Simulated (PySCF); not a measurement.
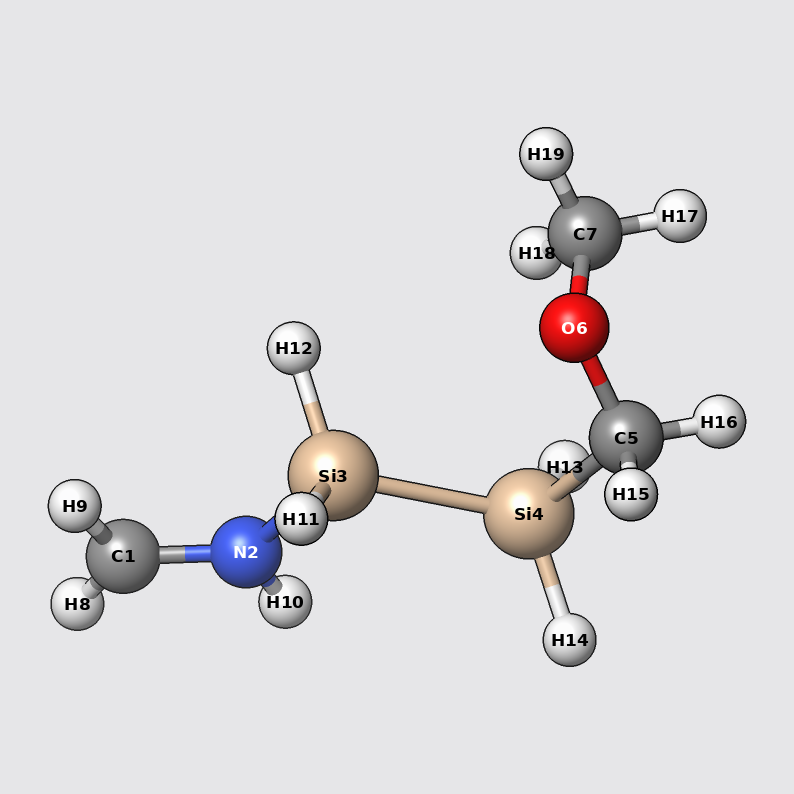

The species is neutral and a spin doublet. The computed structure is the end point of a GFN2-xTB optimisation. No frequency run is at hand to confirm it as a minimum. Method: UKS B3LYP, pcH-1 on C H N O Si, non-relativistic (PySCF 2.14.0). Fermi-contact and spin-dipolar terms alone, no spin-orbit part.

### Which nucleus has the largest dipolar (anisotropic) hyperfine coupling?

13C at C1: principal values −69.3, −68.6, 137.8 MHz.

List the isotropic and dipolar parts for the nuclei with the largest dipolar parts, one of each equivalent set.

| atom | isotope | a_iso (MHz) | dipolar part (MHz) |
| --- | --- | --- | --- |
| C1 | 13C | 68.9 | −69.3, −68.6, 137.8 |
| H8 | 1H | −56.6 | −34.4, 1.5, 32.9 |
| H9 | 1H | −56.0 | −34.0, 1.2, 32.8 |
| N2 | 14N | 3.4 | −10.6, −9.8, 20.4 |
| H10 | 1H | −13.3 | −11.6, −5.1, 16.7 |
| H12 | 1H | 22.3 | −2.3, −2.0, 4.3 |
| H11 | 1H | 23.8 | −2.3, −1.9, 4.2 |
| Si3 | 29Si | 8.5 | −4.0, 1.9, 2.1 |

The geometry is semi-empirical. Around Si such bond lengths and angles can be off by a tenth of an ångström or more and by several degrees, and values that hang on the shape move with them.

Cost: the PySCF run behind this (19 atoms in its input) took 1.7 min on one thread of Arm Neoverse V2, with a peak memory of 1.1 GiB. The host was shared, so the time is rough.
